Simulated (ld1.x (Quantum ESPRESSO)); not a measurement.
## Pseudopotential generation, with input and output: Br

System: bromine (Br, Z = 35), core [Ar] 3d10, reference valence 4s2 4p3 (an ion of charge +2), valence charge 7.
Method: PAW potential, LDA (PZ), scalar-relativistic, made with ld1.x (Quantum ESPRESSO) 7.5.

## The input
```
 &input
   title='Br', zed=35., rel=1, dft='PZ', iswitch=3,
   config='[Ar] 3d10 4s2 4p3 4d-2',
   nld=3, rlderiv=2.00, eminld=-5.0, emaxld=5.0, deld=0.02
 /
 &inputp
   pseudotype=3, lpaw=.true., tm=.true., lloc=-1, rcloc=1.50,
   nlcc=.true.,
   which_augfun='GAUSS', rmatch_augfun=1.20,
   file_pseudopw='Br.UPF', file_wfcaegen='ae.wfc', file_wfcncgen='nc.wfc', file_beta='beta', file_chi='chi', file_wfcusgen='us.wfc'
 /
6
4S  1  0   2.00   0.00  1.20  1.45  0.0
4S  1  0   0.00  -1.55  1.20  1.45  0.0
4P  2  1   3.00   0.00  1.40  1.85  0.0
4P  2  1   0.00  -1.50  1.40  1.85  0.0
4D  3  2  -2.00   0.05  1.25  1.50  0.0
4D  3  2  -2.00   2.60  1.25  1.50  0.0
 &test
   configts(1)='4s2 4p3'
 /
```

Hardware: 1 CPU thread, shared host.

Launched with:
```bash
ld1.x < Br.in > Br.out
```

## Output
```
     Program LD1 v.7.5
     --------------------------- All-electron run ----------------------------

     Br
     scalar relativistic calculation

     atomic number is 35.00
     dft =PZ   lsd =0 sic =0 latt =0  beta=0.20 tr2=1.0E-14
     Exchange-correlation= PZ
                           (   1   1   0   0   0   0   0)
     mesh =1213 r(mesh) =  98.95369 a.u. xmin = -7.00 dx = 0.01250
     1 Ry =  13.60569312 eV, c = 137.03599908

     n l     nl                  e(Ry)          e(Ha)          e(eV)
     1 0     1S 1( 2.00)      -979.0422      -489.5211    -13320.5472
     2 0     2S 1( 2.00)      -128.9810       -64.4905     -1754.8760
     2 1     2P 1( 6.00)      -114.0863       -57.0432     -1552.2235
     3 0     3S 1( 2.00)       -19.2077        -9.6038      -261.3338
     3 1     3P 1( 6.00)       -14.5041        -7.2520      -197.3377
     3 2     3D 1(10.00)        -6.6940        -3.3470       -91.0766
     4 0     4S 1( 2.00)        -3.0920        -1.5460       -42.0683
     4 1     4P 1( 3.00)        -2.0897        -1.0448       -28.4316

     final scf error:  1.7E-15 reached in  24 iterations

     Etot =   -5203.606627 Ry,   -2601.803313 Ha,  -70798.674895 eV

     Ekin =    5314.548785 Ry,    2657.274392 Ha,   72308.119855 eV
     Encl =  -12497.551159 Ry,   -6248.775579 Ha, -170037.845856 eV
     Eh   =    2155.434686 Ry,    1077.717343 Ha,   29326.182882 eV
     Exc  =    -176.038939 Ry,     -88.019469 Ha,   -2395.131775 eV

     normalization and overlap integrals

     s(1S/1S) =  1.000000  <r> =   0.0428  <r2> =    0.0025  r(max) =   0.0279
     s(2S/2S) =  1.000000  <r> =   0.1898  <r2> =    0.0425  r(max) =   0.1604
     s(2P/2P) =  1.000000  <r> =   0.1656  <r2> =    0.0336  r(max) =   0.1280
     s(3S/3S) =  1.000000  <r> =   0.5524  <r2> =    0.3512  r(max) =   0.4817
     s(3P/3P) =  1.000000  <r> =   0.5646  <r2> =    0.3736  r(max) =   0.4817
     s(3D/3D) =  1.000000  <r> =   0.5892  <r2> =    0.4303  r(max) =   0.4305
     s(4S/4S) =  1.000000  <r> =   1.5868  <r2> =    2.8611  r(max) =   1.3766
     s(4P/4P) =  1.000000  <r> =   1.8490  <r2> =    3.9190  r(max) =   1.5796

     ------------------------ End of All-electron run ------------------------

     --------------------- Generating PAW atomic setup --------------------

      Generating local potential from pseudized AE potential:
      Matching radius rcloc =   1.5000

      Local pseudo, rcloc= 1.484 Estimated cut-off energy=    10.66 Ry

      Computing core charge for nlcc:

       r > 1.07 : true rho core
       r < 1.07 : rho core = a sin(br)/r    a=   8.95  b=   2.52

      Integrated core pseudo-charge :   4.91
      Wfc-us  4S rcutus= 1.447  Estimated cut-off energy=    21.61 Ry
      Wfc-us  4S rcutus= 1.447  Estimated cut-off energy=    24.14 Ry
      Wfc-us  4P rcutus= 1.858  Estimated cut-off energy=    22.46 Ry
      Wfc-us  4P rcutus= 1.858  Estimated cut-off energy=    23.82 Ry
      Wfc-us  4D rcutus= 1.484  Estimated cut-off energy=    48.48 Ry
      Wfc-us  4D rcutus= 1.484  Estimated cut-off energy=    52.40 Ry

     Required augmentation: GAUSS   radius:    1.200000
     Message from routine us2paw:
     GAUSS augmentation functions are ususally harder than BESSEL; use BESSEL instead unless you have discontinuity in local potential

 %%%%%%%%%%%%%%%%%%%%%%%%%%%%%%%%%%%%%%%%%%%%%%%%%%%%%%%%%%%%%%%%%%%%%%%%%%%%%%
     Error in routine new_paw_hamiltonian (1):
     negative rho
 %%%%%%%%%%%%%%%%%%%%%%%%%%%%%%%%%%%%%%%%%%%%%%%%%%%%%%%%%%%%%%%%%%%%%%%%%%%%%%

     stopping ...
```

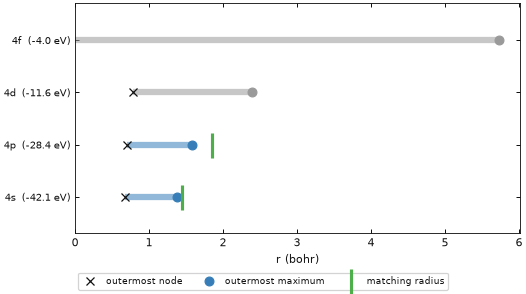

*Outer shells of the all-electron reference atom: each bar runs from the outermost node (or the nucleus) to the outermost maximum of u(r); the tick is the radius chosen for the pseudo-wave. Shells without a tick have no pseudo-wave of their own. Levels, nodes and maxima are from ld1.x, scalar-relativistic.*

- Radii against the shells: 4s: 1.45 bohr, outside the maximum; 4p: 1.85 bohr, outside the maximum.

## Outcome

| quantity | value |
| --- | --- |
| outcome | ended with an error |

## What went wrong

The generator stopped with the message “new_paw_hamiltonian: negative rho”. In words: the spherical valence density built from the smooth waves and the augmentation charge turned negative at some radius.

The run behind this lasted 0.13 s of wall time on one thread (processor not recorded).
